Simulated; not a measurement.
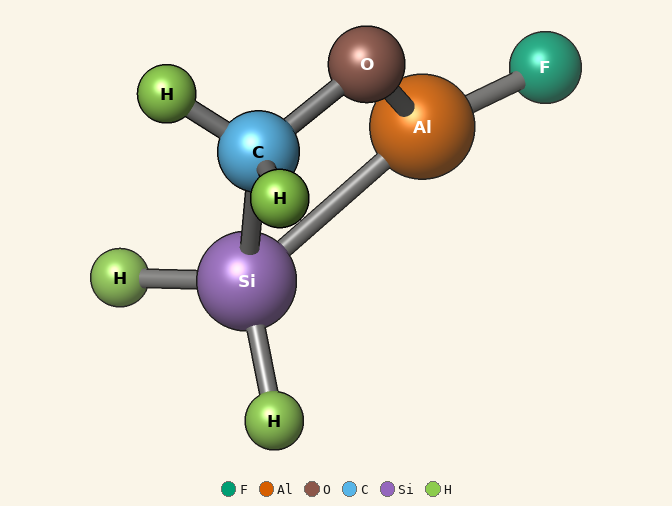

The picture shows the input geometry.

The calculation was set up as follows.

```yaml
crystal:
  periodic: [false, false, false]
  atoms:
    - {symbol: F, position_ang: [-1.867643, -2.354096, 1.360771]}
    - {symbol: Al, position_ang: [-0.935608, -1.184128, 0.684067]}
    - {symbol: O, position_ang: [-1.220860, 0.508417, 0.748544]}
    - {symbol: C, position_ang: [-0.122098, 1.074705, 0.007017]}
    - {symbol: Si, position_ang: [0.949224, -0.427147, -0.572429]}
    - {symbol: H, position_ang: [-0.509245, 1.651323, -0.839074]}
    - {symbol: H, position_ang: [0.443041, 1.755482, 0.651533]}
    - {symbol: H, position_ang: [2.326195, -0.464405, -0.010050]}
    - {symbol: H, position_ang: [1.025498, -0.606351, -2.047479]}
basis:
  gaussian: {orbitals: "6-31G*"}
hamiltonian: {xc: {name: revPBE}, dispersion: d3bj}
md: {timestep: 1 fs, n_steps: 30, ensemble: nvt_langevin, temperature: 1500, initial_velocities: maxwell_boltzmann, friction: 0.01, seed: 231}
```

Command:

```sh
dft run in.yaml --threads 4 --pin off --events-out ev --progress --plain --max-ram 10444MiB
```

Output (its end):

```
mean field -20336.49298836 eV, -747.3523327520 hartree, gradient 2.4e-5 eV, S^2 0.000000; 1 other end points of the search recorded, 0 dependent functions left out
the calculation of the forces begins
reference -20336.49304491 eV, -747.3523348303 hartree; 27, 27 occupied and 64, 64 virtual orbitals, 1012 factors
md step    30: t =    30.00 fs  T =  1411.9 K  F+E_penalty+E_count = -20336.93085454 eV  E_kin = 1.642539 eV  (29 SCF iters, 3 dispersion substeps)
Total energy: -20336.93091109 eV, -747.3684261158 hartree
Atom 0 at    -1.454854    -2.464006     1.555178 Å, force    -0.123643    -0.146986     0.022950 eV/Å
Atom 1 at    -0.905290    -1.229158     0.577869 Å, force    -0.249604     0.982324    -0.095198 eV/Å
Atom 2 at    -1.430497     0.491630     0.717170 Å, force     1.089172    -0.219188    -0.620187 eV/Å
Atom 3 at    -0.210833     1.189128     0.180498 Å, force    -0.295652    -0.685861     0.054350 eV/Å
Atom 4 at     0.893616    -0.359489    -0.751823 Å, force    -1.246495     0.688311     1.149884 eV/Å
Atom 5 at    -0.485221     2.058039    -0.491939 Å, force     0.056954    -0.844184     0.397471 eV/Å
Atom 6 at     0.326124     1.573722     1.077351 Å, force     0.155263    -0.008184    -0.466278 eV/Å
Atom 7 at     2.247616    -0.669219    -0.308152 Å, force     0.863274     0.080990     0.461891 eV/Å
Atom 8 at     0.993185    -0.446144    -2.202307 Å, force    -0.249268     0.152776    -0.904884 eV/Å
Dipole moment:     0.331047     0.109139    -0.301244 e Å
```

The calculation finished and met its thresholds.

Time and hardware: the run behind this (9 atoms in its input) took 14 s of wall time on 4 threads of Intel Xeon 6975P-C. The host was shared, so the time is rough. The program was a development build.
